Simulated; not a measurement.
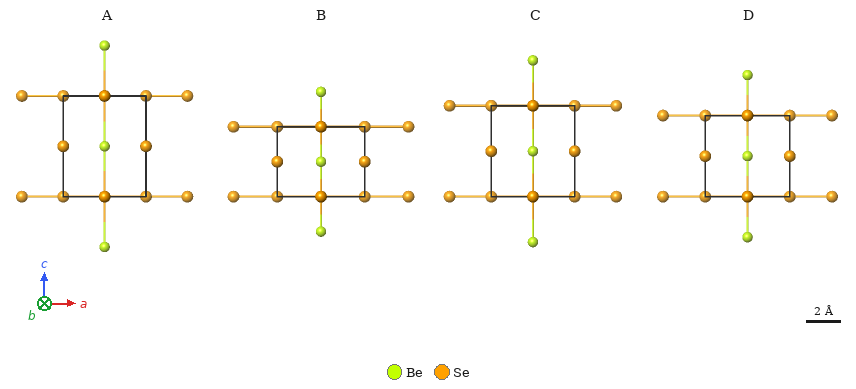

4 geometries from one relaxation of crystalline BeSe₄ (a generated structure, set up in P4/mmm) (coarse preliminary run), in shuffled order. The picture is a ball-and-stick view of the cell of the calculation, seen along the b axis.

Computed with DFT PBE, scalar-relativistic, plane waves, PAW. (plane-wave cutoff 420 eV; k-point mesh 4 × 4 × 4; occupations gaussian; smearing width 0.1 eV; no spin polarisation; cell and atoms relaxed; force threshold 0.04 eV/Å; at most 70 steps)

Q: Order the frames from highest to lowest energy.

A: A, C, D, B. They are steps 0, 2, 4, 9, at +499 meV per atom, +345 meV per atom, +146 meV per atom relative to the last. No atom moves by more than 0.005 Å relative to the cell. Cell: a = b 4.943 → 5.225 Å (+5.7 %), c 6.014 → 4.173 Å (−30.6 %). Volume −22.5 %. Some distances before and after: Be–Se 3.007 → 2.086 Å, Se–Se 3.892 → 3.343 Å, Se–Se 2.471 → 2.613 Å. The space group stays P4/mmm (No. 123). Over 7 accepted moves (9 points after the start) the energy falls by 499 meV per atom. All forces vanish by symmetry, so only the cell relaxes. The pressure goes from −2.00 to −0.15 GPa. The line search rejected the trial step at point 7 of the run, counted from 0. The SCF was repeated once at an unchanged geometry on a basis and grid sized afresh for the cell, which shifted the energy by 0.1 meV per atom at most. Cost: 2 min on 1 thread of Arm Neoverse N1, on a shared host, peak memory 0.41 GiB.
